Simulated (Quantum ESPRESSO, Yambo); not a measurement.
# GeSe (puckered monolayer (GeS type)): G0W0 with Yambo, start to end, part 3 of 3

Aim: the G0W0 gap of GeSe (puckered monolayer (GeS type)) on PBE, step by step.

Quantum ESPRESSO 7.5 and Yambo 5.3.0; PBE and many-body steps on it, plane waves. Known limits of the many-body steps: not at the basis limit; no spin-orbit coupling.

So far. Step 3 (Bands along the symmetry lines): The gap is 1.208 eV, as in the run before at this level. Step 4 (Empty states on the mesh, 6×6×1 mesh, 113 bands): On this mesh the gap is 1.587 eV. The earlier step found 1.208 eV, so this mesh misses an edge.

## Step 6: Screening and self-energy, 6×6×1 mesh, 113 bands, screening to 88.4 eV

G0W0 replaces the xc potential by the self-energy, built once from these orbitals. Only a window of levels is corrected, while the sums run over the empty bands that the input names.

This step: G0W0 on PBE, plane waves, norm-conserving pseudopotentials.

Input file gw1.in:

```
HF_and_locXC
gw0
dyson
ppa
em1d
rim_cut
rim_w
RandQpts= 3000000
RandGvec= 100 RL
CUTGeo= "slab z"
RandGvecW= 9 RL
EXXRLvcs= 116 Ry
VXCRLvcs= 464 Ry
Chimod= "HARTREE"
% BndsRnXp
 1 | 113 |
%
NGsBlkXp= 6.5 Ry
% LongDrXp
 1 | 1 | 0 |
%
% GbndRnge
 1 | 113 |
%
DysSolver= "n"
ExtendOut
PPAPntXp= 27.21138 eV
% QPkrange
 9 | 9 | 45 | 48 |
 3 | 3 | 45 | 48 |
 1 | 1 | 45 | 48 |
%
```

The run is started by

```bash
$ OMP_NUM_THREADS=2 mpirun -n 4 yambo -F gw1.in -J gw1 -C gw1 > gw1.log
```

Log:

```text
 Yambo, version 5.3.0

 [02] CORE Variables Setup
 =========================

  [... cell, symmetries and grids as in the set-up ...]

  [02.05] Energies & Occupations
  ==============================

  [X] === General ===
  [X] Electronic Temperature                        :  0.000000  0.000000 [eV K]
  [X] Bosonic    Temperature                        :  0.000000  0.000000 [eV K]
  [X] Finite Temperature mode                       : no
  [X] El. density                                   :  0.38742E+24 [cm-3]
  [X] Fermi Level                                   :  0.984568 [eV]

  [X] === Gaps and Widths ===
  [X] Conduction Band Min                           :  1.587301 [eV]
  [X] Valence Band Max                              :  0.000000 [eV]
  [X] Filled Bands                                  :   46
  [X] Empty Bands                                   :   47  113
  [X] Direct Gap                                    :  1.590704 [eV]
  [X] Direct Gap localized at k                     :   9
  [X] Indirect Gap                                  :  1.587301 [eV]
  [X] Indirect Gap between kpts                     :   9   3
  [X] Last valence band width                       :  1.655787 [eV]
  [X] 1st conduction band width                     :  1.753922 [eV]

 [03] Transferred momenta grid and indexing
 ==========================================

 IBZ Q-points                                      :  16
 BZ  Q-points                                      :   36

 K/Q-points units:
 rlu = crystal or reduced units; cc = cartesian coordinates; iku = interal k-units

 Q [ 1]         [rlu]:  0.000000  0.000000  0.000000
 Q [ 2]         [rlu]:  0.000000  0.166667  0.000000
 Q [ 3]         [rlu]:  0.000000  0.333333  0.000000
 Q [ 4]         [rlu]:  0.000000 -0.500000  0.000000
 Q [ 5]         [rlu]:  0.166667  0.000000  0.000000
 Q [ 6]         [rlu]:  0.166667  0.166667  0.000000
 Q [ 7]         [rlu]:  0.166667  0.333333  0.000000
 Q [ 8]         [rlu]:  0.166667 -0.500000  0.000000
 Q [ 9]         [rlu]:  0.333333  0.000000  0.000000
 Q [10]         [rlu]:  0.333333  0.166667  0.000000
     [... 4 further rows ...]
 Q [15]         [rlu]: -0.500000  0.333333  0.000000
 Q [16]         [rlu]: -0.500000 -0.500000  0.000000

 [04] Coloumb potential Random Integration (RIM)
 ===============================================

 Performing RIM of v_slab

  [04.01] RIM initialization
  ==========================

  * Diagonal components only detected *

  8 x (sBL volume)        :  0.034397 [a.u.]
  sBZ random points       :  3000000
  Points outside the sBZ  :  24001885
  RL volume               :  0.154786 [a.u.]
  Integrated volume       :  0.154774 [a.u.]

  [04.02] RIM integrals
  =====================

  Gamma point sphere radius             :  0.033949 [a.u.]
  Points outside the sphere             :  2398696
  [Int_sBZ(q=0) 1/q^2]*(Vol_sBZ)^(-1/3) =:  7.283720
                                 should be <:  7.795600

  Summary of Coulomb integrals for non-metallic bands |Q|[au] RIM/Bare

  Q [1] 0.100000E-4 0.934337 * Q [5] 0.129953 0.881828
  Q [2] 0.139313 0.927438 * Q [6] 0.190514 0.982860
  Q [9] 0.259905 0.997356 * Q [3] 0.278626 1.011289
  Q [10] 0.294888 1.007921 * Q [7] 0.307441 1.013883
  Q [11] 0.381029 1.013748 * Q [13] 0.389858 1.010007
  Q [14] 0.414002 1.010756 * Q [4] 0.417938 1.015008
  Q [8] 0.437676 1.014197 * Q [15] 0.479188 1.010599
  Q [12] 0.492162 1.011863 * Q [16] 0.571543 1.008974
  Non-periodic chartesian directions : none
  Optical renormalization            :  26.45617 [au]
  Polarizability dimension           : length

 [05] Coloumb potential CutOffslab
 =================================

 Cut directionsZ
 Slab Cutoff:Z
 Symmetry test passed : yes

 [06] Dipoles
 ============

  [06.01] Setup: observables and procedures
  =========================================

  [WARNING] [x,Vnl] slows the Dipoles computation. To neglect it rename the ns.kb_pp file

 [07] Dynamic Dielectric Matrix (PPA)
 ====================================

 [WR./gw1//ndb.pp]---------------------------------------------------------------
  Brillouin Zone Q/K grids (IBZ/BZ)                :   16   36   16   36
  RL vectors                                       :   39213 [WF]
  Coulomb cutoff potential                         : slab z
  Electronic Temperature                           :  0.000000 [K]
  Bosonic    Temperature                           :  0.000000 [K]
  PPA    diel. fun.  energies                      : Perdew, Burke & Ernzerhof(X)+Perdew, Burke & Ernzerhof(C)
  wavefunctions                                    : Perdew, Burke & Ernzerhof(X)+Perdew, Burke & Ernzerhof(C)
  Global Gauge                                     : length
  X matrix size                                    :   391
  X band range                                     :    1  113
  X e/h energy range                               : -1.000000 -1.000000 [eV]
  X Time ordering                                  : R
  X Hxc Kernel                                     : HARTREE
  X Drude frequency                                :  0.000000  0.000000
  X poles                                          :  100.0000 [o/o]
  RL vectors in the sum                            :   39213
  [r,Vnl] included                                 : yes
  Field direction                                  :  0.707107E-5  0.707107E-5   0.00000
  BZ energy Double Grid                            : no
  BZ energy DbGd points                            : 0
  BZ Q point size factor                           : -1.000000
  X Optical Averaged directions                    : none

 [08] Local Exchange-Correlation + Non-Local Fock
 ================================================

 [VXC] Plane waves :  270529
 [EXS] Plane waves :   33761

 QP @ state[ 1 ] K range:  1  1
 QP @ state[ 1 ] b range:   45   48
 QP @ state[ 2 ] K range:  3  3
 QP @ state[ 2 ] b range:   45   48
 QP @ state[ 3 ] K range:   9   9
 QP @ state[ 3 ] b range:   45   48

 [xc] Functional : Perdew, Burke & Ernzerhof(X)+Perdew, Burke & Ernzerhof(C)
 [xc] LIBXC used to calculate xc functional
  PP Number of Atomic Species                      :  2
  NLCC RL compoments                               :  270529
  PP Number of Atomic Species                      :  2
  NLCC RL compoments                               :  270529

 [xc] E_xc :  -96.58788 [Ha]
      E_xc :  -193.1758 [Ry]

  Local XC kind (lXC) : Perdew, Burke & Ernzerhof(X)+Perdew, Burke & Ernzerhof(C)
  Non-Local XC kind (nlXC) : Hartree-Fock

  Corrections @ K [1] :  [eV]
 <45|nlXC|45> = -15.35276 -0.13529E-17 <45|lXC|45> = -12.88702 -0.25961E-26
 <46|nlXC|46> = -15.85179 -0.54230E-17 <46|lXC|46> = -13.79509 -0.47204E-16
 <47|nlXC|47> = -5.800619 -0.10396E-17 <47|lXC|47> = -9.329678 -0.27361E-26
 <48|nlXC|48> = -6.355752 -0.13409E-17 <48|lXC|48> = -10.39113  0.97409E-29

  Corrections @ K [3] :  [eV]
 <45|nlXC|45> = -14.75371 -0.84627E-19 <45|lXC|45> = -12.90874 -0.47204E-16
 <46|nlXC|46> = -14.84364 -0.73496E-17 <46|lXC|46> = -13.47679  0.10086E-26
 <47|nlXC|47> = -7.884910 -0.54410E-17 <47|lXC|47> = -11.41221  0.12539E-16
 <48|nlXC|48> = -6.303706  0.16107E-18 <48|lXC|48> = -10.02515 -0.94408E-16

  Corrections @ K [9] :  [eV]
 <45|nlXC|45> = -14.48177  0.20829E-17 <45|lXC|45> = -12.86401 -0.47204E-16
 <46|nlXC|46> = -14.94097  0.14171E-16 <46|lXC|46> = -14.04068  0.47204E-16
 <47|nlXC|47> = -8.485354 -0.18477E-17 <47|lXC|47> = -11.75494 -0.11801E-15
 <48|nlXC|48> = -5.871875  0.32114E-18 <48|lXC|48> = -9.524057  0.46438E-27

 [09] Dyson equation: Newton solver
 ==================================

  [09.01] RIM-W interpolation
  ===========================

  [WARNING] RIM-W works only for 2D semiconductors with slab cutoff
  Found compatible q grid: 2D
  q_min[ 1 ]:  0.166667  0.000000  0.000000 [rlu]
   0.166667  0.000000  0.000000 [iku]
  q_min[ 2 ]:  0.000000  0.166667  0.000000 [rlu]
   0.000000  0.166667  0.000000 [iku]
  G-vectors :   9
  G-vectors loaded:   95
  Number of interpolated frequencies:  2

  Evaluating coefficients q = 0
  Evaluating coefficients q = 0

  [09.02] RIM-W integrals
  =======================

  8 x (sBL volume)        :  0.034397 [a.u.]
  sBZ random points       :  3000000
  Points outside the sBZ  :  24001885
  RL volume               :  0.154786 [a.u.]
  Integrated volume       :  0.154774 [a.u.]

  [09.03] RIM integrals
  =====================

  Comparison between head Wc = W - v averages: < Wc > [au] RIM-W/RIM

   < -Wc [Q = 1] > 0.344119E-1 0.532845E-4 * < -Wc [Q = 2] > 0.006703 0.006603
   < -Wc [Q = 3] > 0.001394 0.001371 * < -Wc [Q = 4] > 0.494472E-3 0.489174E-3
   < -Wc [Q = 5] > 0.007365 0.007305 * < -Wc [Q = 6] > 0.003382 0.003242
   < -Wc [Q = 7] > 0.001067 0.001047 * < -Wc [Q = 8] > 0.432058E-3 0.427835E-3
   < -Wc [Q = 9] > 0.001622 0.001601 * < -Wc [Q = 10] > 0.001172 0.001151
   < -Wc [Q = 11] > 0.594191E-3 0.583083E-3 * < -Wc [Q = 12] > 0.304048E-3 0.300961E-3
   < -Wc [Q = 13] > 0.586255E-3 0.580818E-3 * < -Wc [Q = 14] > 0.495456E-3 0.490973E-3
   < -Wc [Q = 15] > 0.325356E-3 0.322067E-3 * < -Wc [Q = 16] > 0.195018E-3 0.192611E-3

  Comparison between head Wc = W - v averages: < Wc > [au] RIM-W/RIM

   < -Wc [G = 1,G`=0] > 0.344119E-1 0.532845E-4 * < -Wc [G = 2,G`=0] >-0.001054 0.000000
   < -Wc [G = 3,G`=0] >-0.001054 0.000000 * < -Wc [G = 4,G`=0] >-0.178608E-4  0.00000
   < -Wc [G = 5,G`=0] >-0.178608E-4  0.00000 * < -Wc [G = 6,G`=0] > 0.100939E-3  0.00000
   < -Wc [G = 7,G`=0] > 0.100939E-3  0.00000 * < -Wc [G = 8,G`=0] > 0.23557E-09  0.0000
   < -Wc [G = 9,G`=0] > 0.105989E-8  0.00000

 [10] G0W0 (W PPA)
 =================

 [  GW  ] Bands range     :    1  113
 [GW/PPA] G damping       :  0.100000 [eV]

 QP @ state[ 1 ] K range:  1  1
 QP @ state[ 1 ] b range:   45   48
 QP @ state[ 2 ] K range:  3  3
 QP @ state[ 2 ] b range:   45   48
 QP @ state[ 3 ] K range:   9   9
 QP @ state[ 3 ] b range:   45   48

  Sc/G bands                                       :    1  113
  Sc/G damping                                     :  0.100000 ev
  Sc bands terminator                              : no
  Sx RL components                                 :   33761

  QP @ state[ 1 ] K range                          :  1  1
  QP @ state[ 1 ] b range                          :   45   48
  QP @ state[ 2 ] K range                          :  3  3
  QP @ state[ 2 ] b range                          :   45   48
  QP @ state[ 3 ] K range                          :   9   9
  QP @ state[ 3 ] b range                          :   45   48
  GF energies kind                                 : Perdew, Burke & Ernzerhof(X)+Perdew, Burke & Ernzerhof(C)
  GF WF`s kind                                     : Perdew, Burke & Ernzerhof(X)+Perdew, Burke & Ernzerhof(C)
  Xs energies kind                                 : Perdew, Burke & Ernzerhof(X)+Perdew, Burke & Ernzerhof(C)
  Xs WF`s kind                                     : Perdew, Burke & Ernzerhof(X)+Perdew, Burke & Ernzerhof(C)

 [14] Game Over & Game summary
```

Numbers from this step:

| Quantity | Value |
| --- | --- |
| G0W0 gap on the points computed | 2.252 eV |
| starting gap on the mesh | 1.587 eV |
| k of the valence top | 0.3333, 0, 0 |
| k of the conduction bottom | 0.3333, 0, 0 |
| least direct G0W0 gap on the computed points | 2.252 eV |
| Z at the valence top | 0.7363 |
| Z at the conduction bottom | 0.7420 |

The gap on the mesh goes from 1.59 eV to 2.25 eV, a correction of +0.66 eV. The start differs from the 1.21 eV found before because the two sample other k points.

Limits: finite bands, cutoff and mesh; no spin-orbit coupling. v1 is the top filled band, c1 the lowest empty one. The levels before and after the correction (eV, zero at the valence-band top of each column):

```csv
,conduction bottom,valence top
Kohn-Sham,1.59,0.00
G0W0,2.25,0.00
```

```csv
,level,energy (eV)
Kohn-Sham,(0.333 0 0) v2,-1.082
Kohn-Sham,(0.333 0 0) v1,0.000
Kohn-Sham,(0.333 0 0) c1,1.591
Kohn-Sham,(0.333 0 0) c2,2.225
G0W0,(0.333 0 0) v2,-1.303
G0W0,(0.333 0 0) v1,0.000
G0W0,(0.333 0 0) c1,2.252
G0W0,(0.333 0 0) c2,2.831
```

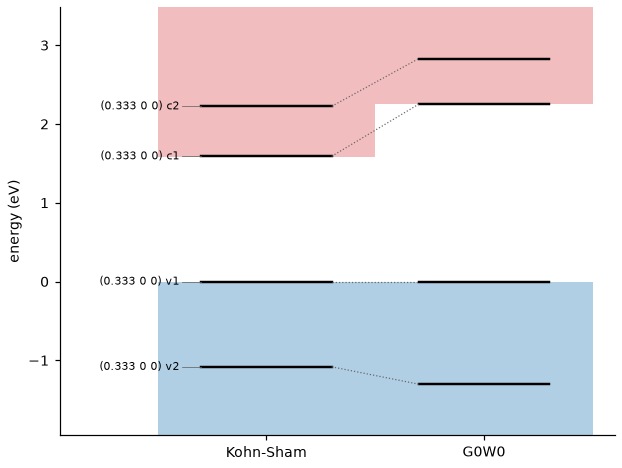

Levels before and after the correction. Shaded: valence and conduction bands.

## Step 7: Where the time went

Times are wall times on the hardware named with each run, good to a factor of about two.

```csv
step,time,memory (GiB)
ground state,2.1 min,3.4
bands along the symmetry lines,32 s,2.6
empty states on the mesh,60 s,2.0
```

## Step 8: Results

| Quantity | Value |
| --- | --- |
| PBE gap | 1.21 eV, direct |
| G0W0 gap on the mesh | 2.25 eV |
| G0W0 gap over the zone (rigid shift) | 1.87 eV |
| GW settings | 6×6×1 mesh, 113 bands, screening to 88.4 eV, Godby-Needs plasmon pole |
| known limits | not at the basis limit; no spin-orbit coupling |

G0W0 moves the gap on the mesh from 1.59 eV to 2.25 eV (+0.66 eV), with Z of 0.74 and 0.74 at the edges. The mesh misses the band edges by 0.38 eV in all; a rigid shift gives 1.87 eV for the zone. Only 3 of the mesh's irreducible points were corrected, so a valley elsewhere could overtake. The dearest step here is «screening and self-energy». Bands and cutoff are finite, so the gap is not at the basis limit. The miss can reach some tenths of an eV and take either sign; the mesh is an error of its own. In the G0W0 run levels were corrected at 3 k points alone, so a gap called «on the mesh» is the least over those, and an edge elsewhere would be missed. A denser mesh or path gives a starting gap of 1.21 eV: the GW mesh misses a band edge, so its gaps are not the fundamental one. The many-body steps are scalar-relativistic: spin-orbit coupling is not in them.

[Paths, hosts, dates, memory and timing lines, banners, echoed tables and standing remarks are left out of the program output.]

[Logs are printed without paths, hosts, clocks, repeated set-up lines and the standing remarks that a program may print on its own settings, such as how far it seeks lower states.]

[Runs of the session that timed out or met a known fault of the program may be left out.]

[Hosts, paths, dates, database ids (printed as entryN), source tags and the programs' standing remarks are cut or masked in the printed files.]
